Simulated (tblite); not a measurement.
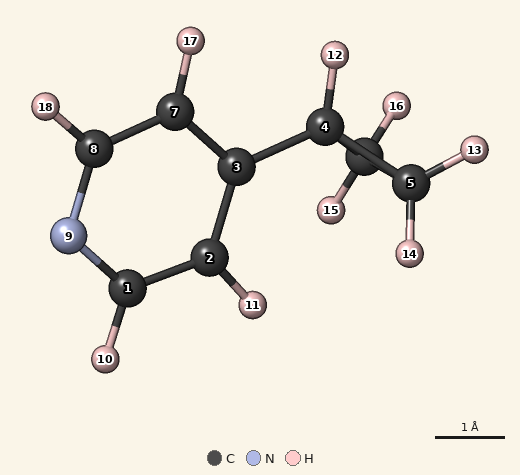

Starting structure of C₈H₉N. Style: ball-and-stick. Shown at a tilt.

These are results of tblite 0.8.0, GFN2-xTB geometry optimisation, gas phase, not measurements.

```xyz
18

C    -2.1444    0.4346    1.1454
C    -0.7845    0.3347    0.9635
C    -0.2506   -0.0748   -0.2624
C     1.2223   -0.2099   -0.5603
C     2.2336    0.7167    0.0718
C     2.1733   -0.7169    0.5028
C    -1.1979   -0.3403   -1.2753
C    -2.5490   -0.2049   -1.0057
N    -3.0495    0.1726    0.1812
H    -2.5761    0.7458    2.1039
H    -0.1274    0.5587    1.8046
H     1.4588   -0.5419   -1.5645
H     3.0681    1.0296   -0.5402
H     1.9060    1.4816    0.7540
H     1.8036   -0.9253    1.5015
H     2.9759   -1.3755    0.2014
H    -0.8750   -0.6563   -2.2553
H    -3.2959   -0.4222   -1.7781
```

**Predict the outcome.**

After 32 geometry steps the energy has fallen by 2.15 kcal/mol. H14 moves most after the best rigid fit: 0.076 Å. Largest moves by element: H 0.076 Å, N 0.058 Å, C 0.045 Å. Some distances before and after: C3–C4 1.509 → 1.474 Å, C1–N9 1.348 → 1.322 Å, C8–N9 1.342 → 1.322 Å, C3–C7 1.412 → 1.394 Å. Bond angles that change, for instance: C6–C4–H12 114.3° → 116.4°.

The structure at the end:

```xyz
18

C    -2.1097    0.4314    1.1333
C    -0.7402    0.3261    0.9631
C    -0.2416   -0.0739   -0.2755
C     1.1996   -0.2163   -0.5524
C     2.2023    0.7178    0.0767
C     2.1460   -0.7052    0.5153
C    -1.1753   -0.3448   -1.2742
C    -2.5238   -0.2065   -0.9952
N    -2.9913    0.1731    0.1820
H    -2.5273    0.7393    2.0837
H    -0.0796    0.5537    1.7854
H     1.4105   -0.5368   -1.5660
H     3.0370    1.0395   -0.5271
H     1.8304    1.4806    0.7435
H     1.7343   -0.9323    1.4868
H     2.9411   -1.3706    0.2152
H    -0.8500   -0.6588   -2.2550
H    -3.2711   -0.4099   -1.7515
```

After the run, drawn alike:

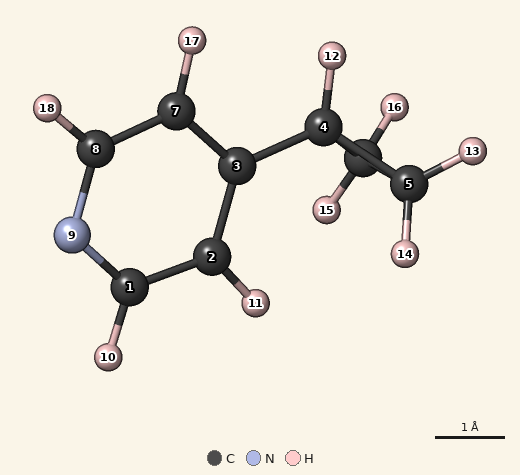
